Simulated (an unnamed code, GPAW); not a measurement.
# 1T-MnI2 bilayer, AA: dipole along the normal against field, fitted and tested on a withheld row

System: 1T-MnI2 bilayer, AA, 4 I and 2 Mn in the cell. Cell as run: a = 4.075, b = 4.075, c = 26.050 Å, angles 90.0, 90.0, 120.0°, 6 atoms.

Method: unnamed-code plane waves; layer without images along its normal, relaxation of atoms and in-plane cell, with D3(BJ) dispersion; induced dipole against applied field (GPAW 26.7.0 and the unnamed code). Settings shared by all rows: cutoff 400 eV. The levels nearest the Fermi level on the mesh lie 1.01 eV apart, so the slab is gapped there: the smearing puts the Fermi level inside the gap, and from either face the ionisation energy is the work function plus 0.49 eV. Both are Kohn-Sham levels on the mesh, and semilocal gaps are too small, so the affinity tends to come out too large and the ionisation energy too small. One magnetic start was tried; another order may lie lower. The layer's cell and atoms come from the relaxation; spin-orbit coupling and temperature are left out.

Results; the value marked ? is withheld:

| field (V/Å) | dipole along the normal (e·Å) |
| --- | --- |
| -0.2 | -0.1722 |
| -0.1 | -0.0861 |
| -0.05 | -0.0430 |
| 0 | ? |
| 0.05 | 0.0430 |
| 0.1 | 0.0861 |
| 0.2 | 0.1722 |
| 0.3 | 0.2586 |

What dipole along the normal should the row at field = 0 V/Å hold? Fit a suitable law to the other rows.

**Law.** In a weak field the induced dipole is proportional to the field, so the points should lie on a straight line whose intercept is the permanent dipole. In symbols, p = c0 + c1 F, with dipole along the normal in e·Å.

**Fit.** Least squares on 7 rows: the means are 0.0428571 for F and 0.0369429 for the value; the sums about the means are Sxx = 0.182143 and Sxy = 0.156897. So c1 = Sxy/Sxx = 0.861396 and c0 = 0.0369429 − c1 × 0.0428571 = 2.5882e-5.

| field (V/Å) | computed | fit | computed − fit |
| --- | --- | --- | --- |
| -0.2 | -0.1722 | -0.17225 | 0.00005 |
| -0.1 | -0.0861 | -0.08611 | 0.00001 |
| -0.05 | -0.0430 | -0.04304 | 0.00004 |
| 0.05 | 0.0430 | 0.04310 | -0.00010 |
| 0.1 | 0.0861 | 0.08617 | -0.00007 |
| 0.2 | 0.1722 | 0.17231 | -0.00011 |
| 0.3 | 0.2586 | 0.25844 | 0.00016 |

The slope, 0.861 e Å²/V, is the response of the cell; times 14.40 eV Å it is a polarisability volume α of 12.4 Å³. Over the cell's area of 14.38 Å², 4πα/A = 10.8 Å, which in a slab model is d (1 − 1/ε).

**Prediction.** At field = 0 V/Å the law predicts 0.00003 e·Å. The computed value is 0.0004 e·Å, 0.00037 above the prediction. The row lies between fitted rows, so this is an interpolation. The miss is 4.3 times the rms residual of the fit, 0.00009.

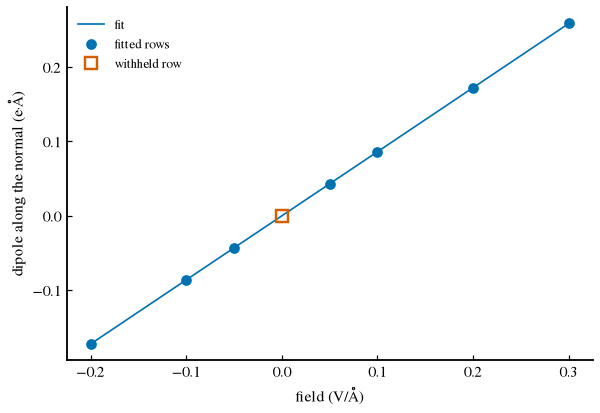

The rows, the fitted law and the withheld row.

Measured cost of this study's runs, whether or not they are used above (GPAW, whole script, PBE, spin-polarised, MnI2, 6 atoms, k-mesh 9×9, cutoff 400 eV): 8 runs, 2.5 to 13 min each, on 1 thread of Intel Xeon Platinum 8488C (Sapphire Rapids), shared host.

[Hosts, paths, dates, database ids (printed as entryN), source tags and the programs' standing remarks are cut or masked in the printed files.]
